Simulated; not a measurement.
# TiAl4Ni3: a trial structure relaxed, part 2 of 3

Aim: relax a trial structure of TiAl4Ni3 and see where it ends.

DFT PBE, scalar-relativistic, plane waves, PAW. The steps go on from the part before.

**3. Coarse relaxation**

Input file input.yaml:

```yaml
crystal:
  lattice:
    - [4.22806569, 0.0, 0.0]
    - [0.0, 4.22806569, 0.0]
    - [0.0, 0.0, 5.97938784]
  atoms:
    - { symbol: Ti, position: [0.5, 0.5, 0.5] }
    - { symbol: Al, position: [0.5, 0.0, 0.75] }
    - { symbol: Al, position: [0.0, 0.5, 0.75] }
    - { symbol: Al, position: [0.5, 0.0, 0.25] }
    - { symbol: Al, position: [0.0, 0.5, 0.25] }
    - { symbol: Ni, position: [0.0, 0.0, 0.0], spin: 2.0 }
    - { symbol: Ni, position: [0.5, 0.5, 0.0], spin: -2.0 }
    - { symbol: Ni, position: [0.0, 0.0, 0.5], spin: -2.0 }
basis:
  ecutwfc: 420
kpoints:
  mp_grid: { grid: [4, 4, 4] }
hamiltonian:
  xc: pbe
scf:
  occupations: { method: gaussian, width: 0.1 }
  lower_state_search: "off"
output:
  forces: true
  stress: true
  eigenvalues: true
  populations: true
magnetization:
  spin_polarized: true
relax:
  adjacent_minimum: "off"
  f_tol: 0.04
  max_steps: 70
  cell: { stress_tol: 0.4 }
```

Command:

```console
$ dft run input.yaml --threads 1 --pin off --max-ram 2560MiB --backend cpu --events-out ev --progress --plain --runs-dir out
```

Standard output:

```text
Warning: RAYON_NUM_THREADS=1 ignored (pool sized by the plan → 1); use --threads N
Engine: dft, x86_64-unknown-linux-gnu
Pseudopotentials: kind: paw
Pseudopotential: Ti, paw, valence charge 12, recommended cutoff 420 eV (normal), Ti.paw
Pseudopotential: Al, paw, valence charge 3, recommended cutoff 420 eV (normal), Al.paw
Pseudopotential: Ni, paw, valence charge 18, recommended cutoff 420 eV (normal), Ni.paw
Functional definition: PBE
  parameter kappa = 0.804
  parameter beta = 0.06672455060314922
  exchange = pbe_x(kappa = kappa, mu = beta*pi^2/3)
  correlation = pbe_c(beta = beta)
Crystal: 8 atoms, lattice volume = 106.891 Å³
Basis set: ecut = 420 eV, 2071 PW (Γ), exchange–correlation on 60×60×80 points (8 copies of the dense FFT grid, shifted against one another)
Bands: 51, of which v1, the nominal top of the filled ones, is band 39 counted from 1 (38 counted from 0)
Symmetry: 16 space group operations
Space group: P4/mmm (ITA 123), of the structure as read, at distance tolerance 4.7e-5 Å
Magnetic group: BNS 123.339 (UNI 999), of the structure as read, at distance tolerance 4.7e-5 Å
k-points: 18 of 64
Non-local potential: Ti, projectors of the file, l = 0: 3, l = 1: 2, l = 2: 3, l = 3: 1
Non-local potential: Al, projectors of the file, l = 0: 2, l = 1: 2, l = 2: 1
Non-local potential: Ni, projectors of the file, l = 0: 3, l = 1: 2, l = 2: 3, l = 3: 1
PAW form: soft (Blöchl's): semilocal exchange-correlation on the pseudo side does not see the compensation charge
PAW one-centre angular grid: Ti, 590 points (default); XC on 64 Gauss nodes
PAW one-centre angular grid: Al, 110 points (default); XC on 64 Gauss nodes
PAW one-centre angular grid: Ni, 590 points (default); XC on 64 Gauss nodes
Initial density: superposition of atomic densities (chi_scale 0.1, normalization cell)
Starting moments: Σ|m| = 6 μB on 3 of 8 sites
Initial wavefunctions: pseudopotential atomic-orbital guess
Functional: x = pbe(κ = 0.804, μ = 0.2195149727645171), c = pbe(β = 0.06672455060314922)
SCF iter   1: F=—  HF=-22172.158796 eV  |F-HF|=—  |Δ(HF+E_count)|=         —  Δρ=1.34e-1 (↑1.34e-1 ↓1.20e-1)  dr2=1.05e1  dr2_m=1.32e1  M=-0.633 μB ∫|m|=1.726 μB  β_m=0.30  ethr=3.10e-3  ⟨swp⟩=8.4  Hψ=7408  notcnv=0  defer=10
preconditioner: auto → Kerker (q_TF=auto, 2.589 Å⁻¹)  [metal: Δε(μ)=0.054 eV  Ē_g=6.702 eV  σ=0.100 eV  W_gap=0.28  n_scr=36 (ndim 8)  ℏωp=24.4 eV  f_vac=0.000  D(μ)=3.87/eV (n_scr^D=28)]
spin=Collinear: Kerker preconditioning applied to the charge; magnetization (m = ρ↑ − ρ↓) channel mixes plain (no charge-response kernel on spin).
SCF iter   2: F=—  HF=-22171.733110 eV  |F-HF|=—  |Δ(HF+E_count)|=   4.26e-1  Δρ=1.02e-1 (↑9.35e-2 ↓1.02e-1)  dr2=8.82e0  dr2_m=7.55e0  M=-0.724 μB ∫|m|=2.954 μB  β_m=0.30  ethr=3.10e-3  ⟨swp⟩=2.9  Hψ=3764  notcnv=0  defer=161
SCF iter   3: F=—  HF=-22171.243780 eV  |F-HF|=—  |Δ(HF+E_count)|=   4.89e-1  Δρ=1.13e-1 (↑1.01e-1 ↓1.13e-1)  dr2=1.91e0  dr2_m=1.10e1  M=-0.916 μB ∫|m|=2.386 μB  β_m=0.30  ethr=3.10e-3  ⟨swp⟩=2.5  Hψ=2974  notcnv=0  defer=147
SCF iter   4: F=—  HF=-22171.644338 eV  |F-HF|=—  |Δ(HF+E_count)|=   4.01e-1  Δρ=1.02e-1 (↑1.02e-1 ↓6.03e-2)  dr2=2.03e0  dr2_m=6.42e0  M=-0.587 μB ∫|m|=2.178 μB  β_m=0.30  ethr=2.45e-3  ⟨swp⟩=2.0  Hψ=2397  notcnv=0  defer=149
Mixer restart at iter 4: flushing history
spin-set hold released at iteration 4 (the charge has settled, or the pull on large starting moments outlasts its swing): the magnetisation degrees of freedom join the quasi-Newton model from the next iteration; the mixer history was flushed
SCF iter   5: F=—  HF=-22172.027069 eV  |F-HF|=—  |Δ(HF+E_count)|=   3.83e-1  Δρ=8.82e-2 (↑3.72e-2 ↓8.82e-2)  dr2=2.35e0  dr2_m=3.78e0  M=-1.066 μB ∫|m|=2.085 μB  β_m=0.49  ethr=2.45e-3  ⟨swp⟩=2.2  Hψ=2801  notcnv=0  defer=158
SCF iter   6: F=—  HF=-22172.805011 eV  |F-HF|=—  |Δ(HF+E_count)|=   7.78e-1  Δρ=1.00e-1 (↑1.00e-1 ↓3.77e-2)  dr2=1.23e1  dr2_m=2.22e0  M=-0.167 μB ∫|m|=1.680 μB  β_m=0.38  ethr=2.45e-3  ⟨swp⟩=2.8  Hψ=3104  notcnv=0  defer=155
SCF iter   7: F=—  HF=-22172.732878 eV  |F-HF|=—  |Δ(HF+E_count)|=   7.21e-2  Δρ=4.35e-2 (↑4.04e-2 ↓4.35e-2)  dr2=4.56e0  dr2_m=6.44e-1  M=-0.663 μB ∫|m|=1.087 μB  β_m=0.35  ethr=2.45e-3  ⟨swp⟩=2.6  Hψ=3600  notcnv=0  defer=164
SCF iter   8: F=—  HF=-22172.440306 eV  |F-HF|=—  |Δ(HF+E_count)|=   2.93e-1  Δρ=1.34e-2 (↑5.34e-3 ↓1.34e-2)  dr2=3.42e-1  dr2_m=3.29e-2  M=-0.714 μB ∫|m|=0.953 μB  β_m=0.48  ethr=2.45e-3  ⟨swp⟩=2.2  Hψ=2671  notcnv=0  defer=156
SCF iter   9: F=—  HF=-22172.430439 eV  |F-HF|=—  |Δ(HF+E_count)|=   9.87e-3  Δρ=6.57e-3 (↑2.60e-3 ↓6.57e-3)  dr2=8.15e-2  dr2_m=9.14e-3  M=-0.709 μB ∫|m|=0.887 μB  β_m=0.62  ethr=4.39e-4  ⟨swp⟩=2.0  Hψ=2024  notcnv=0  defer=159
SCF iter  10: F=—  HF=-22172.434088 eV  |F-HF|=—  |Δ(HF+E_count)|=   3.65e-3  Δρ=4.72e-3 (↑4.72e-3 ↓4.48e-3)  dr2=6.87e-2  dr2_m=1.56e-3  M=-0.709 μB ∫|m|=0.832 μB  β_m=0.48  ethr=1.05e-4  ⟨swp⟩=2.0  Hψ=2125  notcnv=0  defer=159
SCF iter  11: F=—  HF=-22172.430542 eV  |F-HF|=—  |Δ(HF+E_count)|=   3.55e-3  Δρ=1.66e-3 (↑1.66e-3 ↓1.49e-3)  dr2=7.64e-3  dr2_m=6.42e-4  M=-0.712 μB ∫|m|=0.819 μB  β_m=0.47  ethr=8.80e-5  ⟨swp⟩=2.0  Hψ=2236  notcnv=0  defer=159
SCF iter  12: F=—  HF=-22172.430640 eV  |F-HF|=—  |Δ(HF+E_count)|=   9.77e-5  Δρ=4.14e-4 (↑4.14e-4 ↓3.99e-4)  dr2=1.02e-4  dr2_m=1.47e-4  M=-0.715 μB ∫|m|=0.804 μB  β_m=0.74  ethr=9.79e-6  ⟨swp⟩=1.7  Hψ=2099  notcnv=0  defer=157
SCF iter  13: F=—  HF=-22172.430709 eV  |F-HF|=—  |Δ(HF+E_count)|=   6.98e-5  Δρ=2.96e-4 (↑2.96e-4 ↓2.06e-4)  dr2=6.02e-5  dr2_m=4.22e-5  M=-0.717 μB ∫|m|=0.802 μB  β_m=0.80  ethr=1.31e-7  ⟨swp⟩=2.0  Hψ=2635  notcnv=0  defer=157
SCF iter  14: F=—  HF=-22172.430772 eV  |F-HF|=—  |Δ(HF+E_count)|=   6.27e-5  Δρ=1.69e-4 (↑1.34e-4 ↓1.69e-4)  dr2=7.95e-5  dr2_m=2.60e-6  M=-0.717 μB ∫|m|=0.799 μB  β_m=0.77  ethr=7.71e-8  ⟨swp⟩=2.0  Hψ=2563  notcnv=0  defer=157
SCF iter  15: F=—  HF=-22172.430773 eV  |F-HF|=—  |Δ(HF+E_count)|=   6.69e-7  Δρ=1.51e-4 (↑1.51e-4 ↓1.49e-4)  dr2=7.39e-5  dr2_m=9.51e-7  M=-0.718 μB ∫|m|=0.800 μB  β_m=0.72  ethr=7.71e-8  ⟨swp⟩=2.0  Hψ=2237  notcnv=0  defer=160
SCF iter  16: F=—  HF=-22172.430770 eV  |F-HF|=—  |Δ(HF+E_count)|=   2.80e-6  Δρ=8.87e-5 (↑8.87e-5 ↓7.14e-5)  dr2=2.23e-5  dr2_m=5.42e-7  M=-0.717 μB ∫|m|=0.798 μB  β_m=0.86  ethr=7.71e-8  ⟨swp⟩=1.2  Hψ=1702  notcnv=0  defer=160
SCF iter  17: F=—  HF=-22172.430770 eV  |F-HF|=—  |Δ(HF+E_count)|=   3.17e-7  Δρ=5.85e-5 (↑5.85e-5 ↓3.80e-5)  dr2=6.90e-6  dr2_m=5.03e-7  M=-0.715 μB ∫|m|=0.796 μB  β_m=0.93  ethr=2.86e-8  ⟨swp⟩=2.0  Hψ=2055  notcnv=0  defer=160
SCF iter  18: F=—  HF=-22172.430770 eV  |F-HF|=—  |Δ(HF+E_count)|=   1.54e-7  Δρ=3.30e-5 (↑1.66e-5 ↓3.30e-5)  dr2=1.14e-6  dr2_m=3.47e-7  M=-0.714 μB ∫|m|=0.795 μB  β_m=0.96  ethr=8.85e-9  ⟨swp⟩=2.1  Hψ=2081  notcnv=0  defer=160
SCF iter  19: F=—  HF=-22172.430771 eV  |F-HF|=—  |Δ(HF+E_count)|=   1.17e-6  Δρ=7.72e-5 (↑7.72e-5 ↓5.67e-5)  dr2=1.45e-5  dr2_m=3.48e-7  M=-0.713 μB ∫|m|=0.794 μB  β_m=0.68  ethr=1.46e-9  ⟨swp⟩=2.0  Hψ=3099  notcnv=0  defer=160  recentre
SCF iter  20: F=—  HF=-22172.430770 eV  |F-HF|=—  |Δ(HF+E_count)|=   5.92e-7  Δρ=4.20e-5 (↑4.20e-5 ↓3.37e-5)  dr2=4.23e-6  dr2_m=2.80e-7  M=-0.712 μB ∫|m|=0.793 μB  β_m=0.62  ethr=1.46e-9  ⟨swp⟩=2.0  Hψ=3107  notcnv=0  defer=160
SCF iter  21: F=—  HF=-22172.430771 eV  |F-HF|=—  |Δ(HF+E_count)|=   7.47e-7  Δρ=3.97e-5 (↑3.20e-5 ↓3.97e-5)  dr2=4.49e-6  dr2_m=3.02e-8  M=-0.709 μB ∫|m|=0.789 μB  β_m=0.55  ethr=1.46e-9  ⟨swp⟩=2.0  Hψ=2787  notcnv=0  defer=160
SCF iter  22: F=—  HF=-22172.430771 eV  |F-HF|=—  |Δ(HF+E_count)|=   1.41e-7  Δρ=2.06e-5 (↑1.74e-5 ↓2.06e-5)  dr2=1.19e-6  dr2_m=6.18e-9  M=-0.707 μB ∫|m|=0.788 μB  β_m=0.50  ethr=1.46e-9  ⟨swp⟩=1.6  Hψ=1894  notcnv=0  defer=160
iter 23 did not close the SCF: its close was put off for a magnetic moment that had not settled (scf_convergence_deferred on its scf_iter line)
SCF iter  23: F=-22172.430771 eV  HF=-22172.430771 eV  |F-HF|=3.39e-8  |Δ(HF+E_count)|=   6.95e-8  Δρ=4.53e-6 (↑4.53e-6 ↓1.96e-6)  dr2=3.69e-8  dr2_m=5.99e-9  M=-0.707 μB ∫|m|=0.787 μB  β_m=0.54  ethr=1.28e-10  ⟨swp⟩=9.9  Hψ=8428  notcnv=0
iter 24 did not close the SCF: its close was put off for a magnetic moment that had not settled (scf_convergence_deferred on its scf_iter line)
SCF iter  24: F=-22172.430771 eV  HF=-22172.430771 eV  |F-HF|=1.30e-8  |Δ(HF+E_count)|=  1.35e-10  Δρ=2.95e-6 (↑2.95e-6 ↓1.35e-6)  dr2=1.41e-8  dr2_m=1.24e-9  M=-0.707 μB ∫|m|=0.787 μB  β_m=0.56  ethr=4.73e-11  ⟨swp⟩=2.0  Hψ=4958  notcnv=0
SCF iter  25: F=-22172.430771 eV  HF=-22172.430771 eV  |F-HF|=2.73e-9  |Δ(HF+E_count)|=  2.84e-10  Δρ=9.43e-7 (↑6.87e-7 ↓9.43e-7)  dr2=2.69e-9  dr2_m=4.66e-11  M=-0.707 μB ∫|m|=0.787 μB  ethr=1.81e-11  ⟨swp⟩=1.9  Hψ=4800  notcnv=0
SCF 1 converged in 25 iterations: F = -22172.430771 eV  dr2 = 2.69e-9
relax step   1: F+E_penalty+E_count = -22172.43077095 eV  Δ(F+E_penalty+E_count) = +0.000e0 eV  max|allowed force component| = 1.301e0 eV/Å  Δτ_max = 0.0000 Å  P = -1.598 GPa  Ω = 106.891 Å³  (25 SCF iters, dr2 threshold 1.00e-7 eV, accepted)
[... 32 lines left out ...]
relax step   2: F+E_penalty+E_count = -22172.88035379 eV  Δ(F+E_penalty+E_count) = -4.496e-1 eV  max|allowed force component| = 4.023e-1 eV/Å  Δτ_max = 0.0926 Å  P = -0.717 GPa  Ω = 105.763 Å³  energy of the carried Pulay correction = +3.744e-4 eV  (21 SCF iters, dr2 threshold 8.00e-7 eV, accepted)
[... 29 lines left out ...]
relax step   3: F+E_penalty+E_count = -22172.99588259 eV  Δ(F+E_penalty+E_count) = -1.155e-1 eV  max|allowed force component| = 1.458e-1 eV/Å  Δτ_max = 0.0589 Å  P = +1.867 GPa  Ω = 104.327 Å³  energy of the carried Pulay correction = +8.566e-4 eV  (20 SCF iters, dr2 threshold 8.00e-7 eV, accepted)
[... 32 lines left out ...]
relax step   4: F+E_penalty+E_count = -22172.99878492 eV  Δ(F+E_penalty+E_count) = -2.902e-3 eV  max|allowed force component| = 6.315e-2 eV/Å  Δτ_max = 0.0028 Å  P = -1.446 GPa  Ω = 106.737 Å³  energy of the carried Pulay correction = +5.089e-5 eV  (18 SCF iters, dr2 threshold 8.00e-7 eV, accepted)
[... 29 lines left out ...]
relax step   5: F+E_penalty+E_count = -22173.00607872 eV  Δ(F+E_penalty+E_count) = -7.294e-3 eV  max|allowed force component| = 3.242e-4 eV/Å  Δτ_max = 0.0090 Å  P = -0.029 GPa  Ω = 105.561 Å³  energy of the carried Pulay correction = +4.418e-4 eV  (16 SCF iters, dr2 threshold 8.00e-7 eV, accepted)
[... 26 lines left out ...]
relax step   6: F+E_penalty+E_count = -22173.00984138 eV  Δ(F+E_penalty+E_count) = -3.763e-3 eV  max|allowed force component| = 4.321e-4 eV/Å  Δτ_max = 0.0000 Å  P = +0.068 GPa  Ω = 105.561 Å³  stress off target by 3.14e-1 GPa  SCF on the basis re-selected at this cell (its energy is not comparable with the rows above)  (15 SCF iters)
basis re-selected at this cell: Δ(F+E_penalty+E_count) = -3.763e-3 eV, ΔP = +0.097 GPa vs the last step (what re-selecting the basis moved, of the pressure what is left beyond the Pulay correction that the steps carried, after the strain that the cell walked since its last selection, with what the two solves' SCF thresholds leave and, on support functions, any second-order correction that the steps lacked; it is no measure of the basis error at this ecutwfc). The dense FFT grid was sized anew with the basis: this SCF ran on 30×30×45 points, the steps before it on 30×30×40, so part of this shift can come from that change (see relax.cell in the input reference). This SCF's stress stands 3.14e-1 GPa from its target on what of the cell is left free (relax.cell.stress_tol is 4.00e-1 GPa) and its largest allowed force component is 4.32e-4 eV/Å (relax.f_tol is 4.00e-2 eV/Å): within both
SCF converged after 15 iterations
Magnetization: -0.0002 μB (38.9999 up, 39.0001 down)
Absolute magnetization: 0.0002 μB (∫|ρ↑−ρ↓|, with the PAW one-centre terms)
Spin contamination: 0.0000 ħ² per cell (⟨S²⟩ above its minimum at these occupations)
Per-site moments (μB) at R_I (Å): [(-0.0001007869581715349, 1.1073204679991284), (-1.7087422840426247e-6, 1.0294838566219187), (-1.7087422839392624e-6, 1.0294838566219187), (-1.708742284092911e-6, 1.0294838566219182), (-1.7087422839390449e-6, 1.0294838566219182), (2.8516933738019248e-6, 1.0294838566219182), (-1.4465994892144769e-5, 1.0294838566219182), (-3.205169862108911e-5, 1.1073204679991284)]
Free energy (F): -22173.009841 eV
Harris-Foulkes:  -22173.009841 eV  (|F-HF|=1.30e-9)
Internal energy: -22172.980743 eV  (E = F + TS)
E sigma→0 (E₀):  -22172.995292 eV
Entropy (-TS):   -0.029098 eV (-3.637 meV/atom)
Fermi energy:    12.823915 eV
--- Per-component energies (eV) ---
  E_band       = -1213.026200
  E_kinetic    = 1226.475919
  E_local      = -14995.918253  (includes V_loc(G=0)·N_el)
  E_nonlocal   = 1961.840288
  E_hartree    = 6472.533161
  E_xc         = -515.470792
  E_vxc        = -571.993582  (∫ρ·V_xc dr)
  E_paw        = -7815.649846  (= ΣΔE_a)
  E_vpaw       = -1778.496361  (= ΣTr[D̂ρ^β])
  E_aug_tail   = 0.001587  (compensation charges beyond the density's cutoff)
  E_ewald      = -8506.792806
  E_smearing   = -0.029098  (= −TS)
  E_closure    = -0.000000  (closes the sum)
  Σ components = -22173.009841   (vs F -22173.009841, Δ=0.00e0)
--- Forces (eV/Å), atoms counted from 1 ---
  atom   1  Ti     0.00000000     0.00000000     0.00000000
  atom   2  Al     0.00000000     0.00000000     0.00043212
  atom   3  Al     0.00000000     0.00000000     0.00043212
  atom   4  Al     0.00000000     0.00000000    -0.00043212
  atom   5  Al     0.00000000     0.00000000    -0.00043212
  atom   6  Ni     0.00000000    -0.00000000     0.00000000
  atom   7  Ni    -0.00000000     0.00000000     0.00000000
  atom   8  Ni     0.00000000    -0.00000000     0.00000000
  max |Σ_I F_I| component: 6.94e-29 eV/Å
--- Stress (GPa, compression-positive) ---
       -0.055370       0.000000       0.000000
        0.000000      -0.055370       0.000000
        0.000000       0.000000       0.314456
  P = ⅓ Tr σ = 0.0679 GPa (0.679 kbar)
--- Band table (eV; the first three rows and the last of 36) ---
  k-point 0 ↑: bands = ["-90.6706", "-90.3222", "-90.2305", "-51.1086", "-51.0601", "-51.0601", "-50.7375", "-50.7072", "-50.7072", "-50.6641", "-50.6474", "-50.6474", "-43.7582", "-20.0802", "-20.0802", "-20.0580", "2.2916", "5.5753", "6.4714", "7.9773", "9.1151", "9.1151", "9.3633", "9.8204", "9.9130", "10.1250", "10.6397", "10.6649", "10.6649", "10.7526", "10.7526", "11.0765", "11.0765", "11.4171", "11.7734", "11.9343", "13.0252", "13.0252", "13.0358", "13.2624", "14.6754", "14.8939", "15.4426", "15.4426", "15.5716", "15.7933", "15.9545", "16.1423", "17.6584", "17.6584", "19.2484"]
[... 3 lines left out ...]
--- Relaxed structure (5 steps of the walk, 5 accepted, 1 SCFs on fresh bases) ---
  F+E_penalty+E_count = -22173.00984138 eV   max|allowed force component| = 4.321e-4 eV/Å   (the final SCF, on the basis selected at the relaxed cell)
  cell:  # Å, volume = 105.5608 Å³
    - [4.040410883397019, 3.174245759811119e-33, 0.0]
    - [3.260036185751959e-33, 4.040410883397019, 0.0]
    - [0.0, 0.0, 6.466234576871847]
  atoms:
    - { symbol: Ti, position: [0.49999999999999994, 0.49999999999999994, 0.49999999999999994] }
    - { symbol: Al, position: [0.49999999999999994, 1.223295833801952e-36, 0.7733774888070223] }
    - { symbol: Al, position: [4.153645399318519e-35, 0.49999999999999994, 0.7733774888070223] }
    - { symbol: Al, position: [0.49999999999999994, 4.0702388651956885e-36, 0.2266225111929774] }
    - { symbol: Al, position: [3.0148681867610415e-35, 0.49999999999999994, 0.22662251119297738] }
    - { symbol: Ni, position: [7.729005495385194e-36, 5.493710380892497e-36, 2.1758792735923367e-19] }
    - { symbol: Ni, position: [0.49999999999999994, 0.49999999999999994, 2.1758792735923367e-19] }
    - { symbol: Ni, position: [1.3511858527903612e-35, -6.249929623606444e-36, 0.49999999999999994] }
--- Löwdin populations: 8 sites ---
  site symbol       q [e]    m [muB]
     0     Ti     11.5875    -0.0001
     1     Al      3.3205    -0.0000
     2     Al      3.3205    -0.0000
     3     Al      3.3205    -0.0000
     4     Al      3.3205    -0.0000
     5     Ni     17.6030     0.0000
     6     Ni     17.4597    -0.0000
     7     Ni     17.4478    -0.0000
  spilling = 0.007949 (of n_electrons = 78.000000)
```

Run time: 5.6 min. Hardware: 1 thread of Intel Xeon at 2.50GHz (Skylake/Cascade Lake), shared host; peak memory 0.55 GiB.

The steps of the relaxation:

```
step  E - E(step 1) (eV/cell)  largest force component (eV/Å)  pressure (GPa)  volume (Å³)
   1                   0.0000                          1.3013           -1.60       106.89
   2                  -0.4496                          0.4023           -0.72       105.76
   3                  -0.5651                          0.1458            1.87       104.33
   4                  -0.5680                          0.0631           -1.45       106.74
   5                  -0.5753                          0.0003           -0.03       105.56
   6                  -0.5791                          0.0004            0.07       105.56
```

Step 1 is the start. Step 6 repeats the geometry before it on a plane-wave basis chosen anew for that cell, so its energy need not be comparable with the rows above.

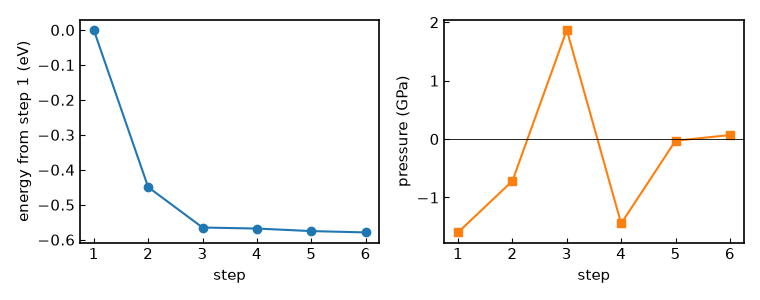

Energy and pressure along the relaxation.

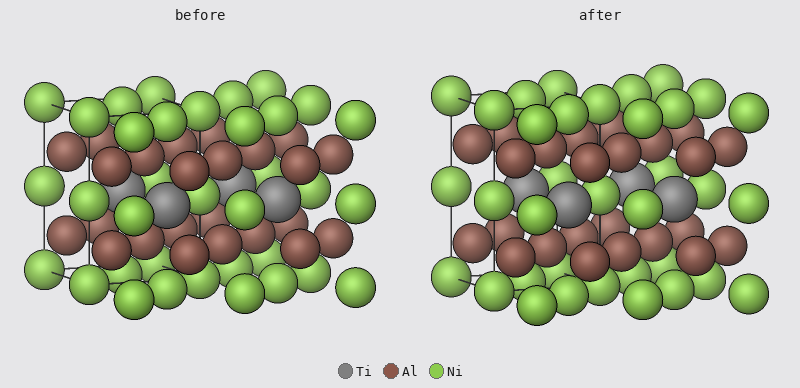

Before and after, at one scale.

|  | before | after | change |
| --- | --- | --- | --- |
| a (Å) | 4.228 | 4.040 | -4.4 % |
| b (Å) | 4.228 | 4.040 | -4.4 % |
| c (Å) | 5.979 | 6.466 | +8.1 % |
| volume (Å³/atom) | 13.36 | 13.20 | -1.2 % |
| shortest distance (Å) | 2.589 | 2.496 | -3.6 % |
| space group (0.01 Å) | P4/mmm | P4/mmm | same |

The run keeps the 16 symmetry operations of the start, so it could not have lowered the symmetry.

Per atom:

| atom | Löwdin electrons |
| --- | --- |
| Ti1 | 11.59 |
| Al2 | 3.32 |
| Al3 | 3.32 |
| Al4 | 3.32 |
| Al5 | 3.32 |
| Ni6 | 17.60 |
| Ni7 | 17.46 |
| Ni8 | 17.45 |

The Löwdin counts miss 0.62 of the 78 electrons, which the atomic orbitals do not span, so they are no charges.

[end of part 2 of 3]
